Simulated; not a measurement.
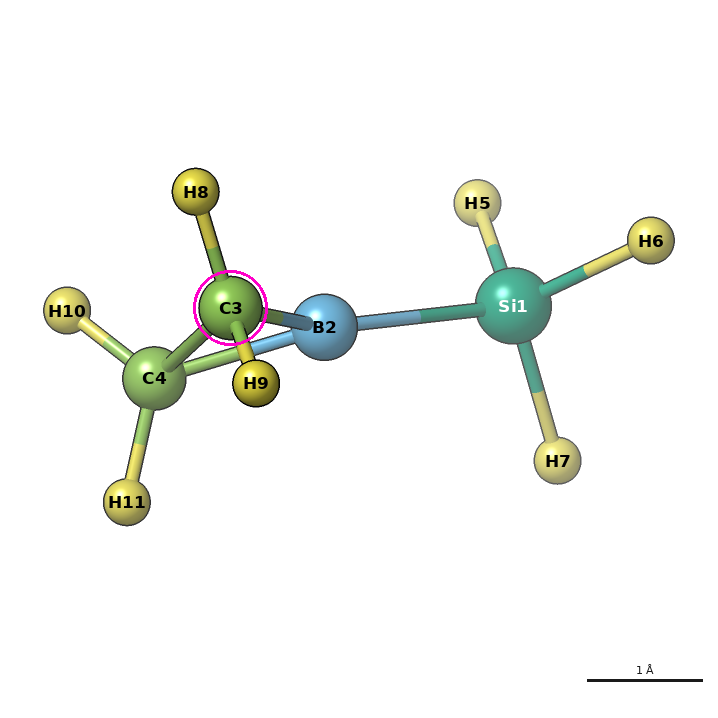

Orthographic view. Distant atoms are faded towards the background colour. Computed geometry: PBE-D4/def2-SVP optimisation. No frequency run is at hand to confirm it as a minimum.

Which atoms are bonded to the circled atom?

Answer. The circled atom is C3; it is bonded to B2, C4, H8, H9.

Which atom is farthest from the viewer?

Answer. H5, 2.2 Å behind the mean position.

What is the shortest path along bonds from the circled atom to H5?

Answer. C3–B2–Si1–H5, 3 bonds; through space the two are 4.27 Å apart.

Of B2 and C3, which is nearer the viewer?

Answer. C3; the bond to B2 points away from the viewer, so it looks shorter than its 1.55 Å.

Time and hardware: the calculation behind this (11 atoms in its input) needed 12 s of wall time on 2 threads of Arm Neoverse V1. The host was shared, and the program was a development build.
